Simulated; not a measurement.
C$_{3}$H$_{6}$ClLi (SMILES C[C+](C)[Li-][Cl])

```yaml
atoms:
  - { symbol: C, position_ang: [-1.1545, 0.4426, -0.4181] }
  - { symbol: C, position_ang: [0.3090, 0.5782, -0.7530] }
  - { symbol: C, position_ang: [0.5250, 0.8004, -2.2282] }
  - { symbol: Cl, position_ang: [0.8273, 2.5878, 0.1252] }
  - { symbol: Li, position_ang: [1.7543, 0.6572, 0.6037] }
  - { symbol: H, position_ang: [-1.8167, 1.1484, -0.9436] }
  - { symbol: H, position_ang: [-1.3565, 0.5017, 0.6559] }
  - { symbol: H, position_ang: [-1.4391, -0.5723, -0.7438] }
  - { symbol: H, position_ang: [-0.1866, 1.4957, -2.7004] }
  - { symbol: H, position_ang: [0.3761, -0.1855, -2.7003] }
  - { symbol: H, position_ang: [1.5437, 1.1195, -2.4697] }
```

Geometry: B3LYP/6-31G*.

Method: isolated molecule in a Gaussian basis; Kohn-Sham density functional theory, functional PBE0.

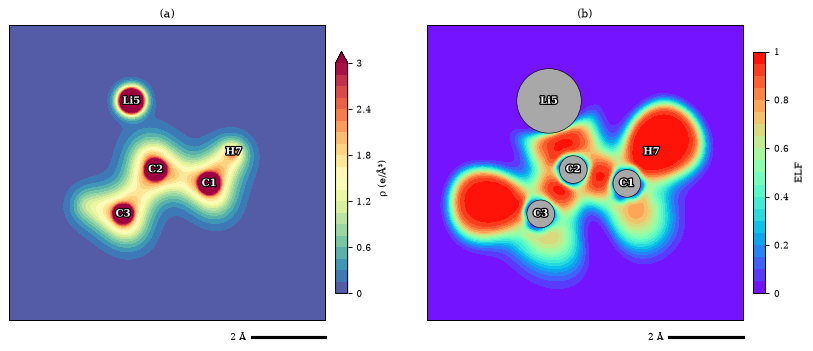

Figure 1. (a) total electron density; (b) ELF on the plane of atoms C1, C2 and Li5. Grey discs cover the atomic cores in the ELF map.

**Describe what can be read from this map.**

- The plane passes through C, Li and H nuclei.
- C–C (1.51 Å): ρ is about 1.7 e/Å³ halfway; the ELF peaks at about 0.95 between the atoms; a covalent bond.
- C–Li (1.98 Å): ρ at the midpoint is about 0.47 e/Å³; the ELF peaks at about 0.95 in the valence shell of C, 0.7 Å from its nucleus, and is about 0.90 at the midpoint.
- C–H (1.09 Å): the density is about 2 e/Å³ at the midpoint; the ELF climbs to about 1 towards the hydrogen, as it does in any bond to H: an ordinary covalent bond to hydrogen.

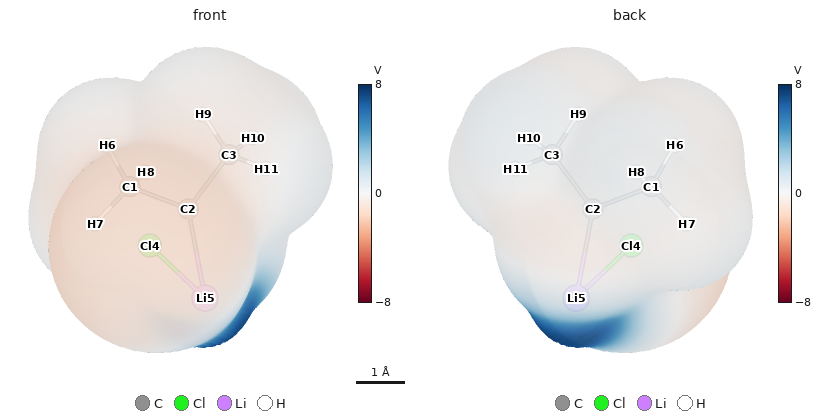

Figure 2. The molecular electrostatic potential painted on the density surface at 0.001 e/bohr³, seen from the front and from behind; the colour scale runs from red (negative) to blue (positive).

**Describe the electrostatic potential map.**

The most negative region (about −1.3 V) lies over Cl4, the most positive (about +7.2 V) over Li5.

**What dipole moment does the calculation give?**

Its dipole moment is 4.32 D.

Time and hardware: the run behind this (11 atoms in its input) took 12 s on one thread of Arm Neoverse V2. Launch command: `dft run input.yaml --threads 1 --pin off --max-ram 2610MiB --events-out events.jsonl --progress --plain --runs-dir runs`. The host was shared, so the time is rough. The program was a development build.
